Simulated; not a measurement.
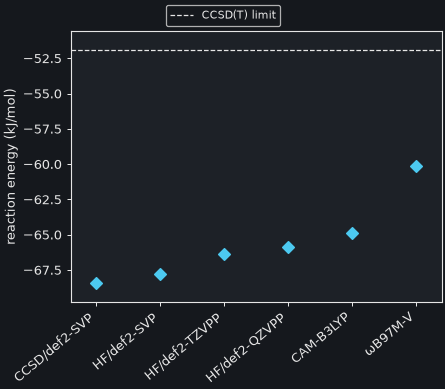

Electronic reaction energy of TiN₂H₄Cl₂ ([NH2][Ti]([NH2])([Cl])[Cl]) + H₂O (O) → TiNH₃OCl₂ ([NH2][Ti]([OH])([Cl])[Cl]) + NH₃ (N) (SMILES in brackets) at several levels (functionals in def2-TZVPP unless a basis is named), isolated molecules at PBE0-D4 triple-zeta geometries, minima by their frequencies, no zero-point or thermal terms. The line is frozen-core CCSD(T) at the basis limit (MP2 extrapolated from triple and quadruple zeta, plus CCSD(T) less MP2 in a smaller set). No dispersion term is added to CAM-B3LYP. The distance of CCSD/def2-SVP and HF/def2-SVP to the limit includes basis error. The limit lies 4.7 kJ/mol from CCSD(T)/def2-TZVPP, so the line itself is uncertain by a part of that.

### Which level comes closest to the line (CCSD(T) limit), and which misses most?

Closest ωB97M-V (−60.1 kJ/mol), against −51.9 kJ/mol; farthest CCSD/def2-SVP (−68.4 kJ/mol).

### Give the values.

| level | kJ/mol | less CCSD(T) limit |
| --- | --- | --- |
| CCSD/def2-SVP | −68.4 | −16.5 |
| HF/def2-SVP | −67.8 | −15.9 |
| HF/def2-TZVPP | −66.4 | −14.5 |
| HF/def2-QZVPP | −65.8 | −13.9 |
| CAM-B3LYP | −64.9 | −13.0 |
| ωB97M-V | −60.1 | −8.2 |
| CCSD(T) limit | −51.9 | 0.0 |

Caveats: no scalar relativity up to krypton; outer-core shells are correlated without core-valence functions, which makes the correlated values less sure.
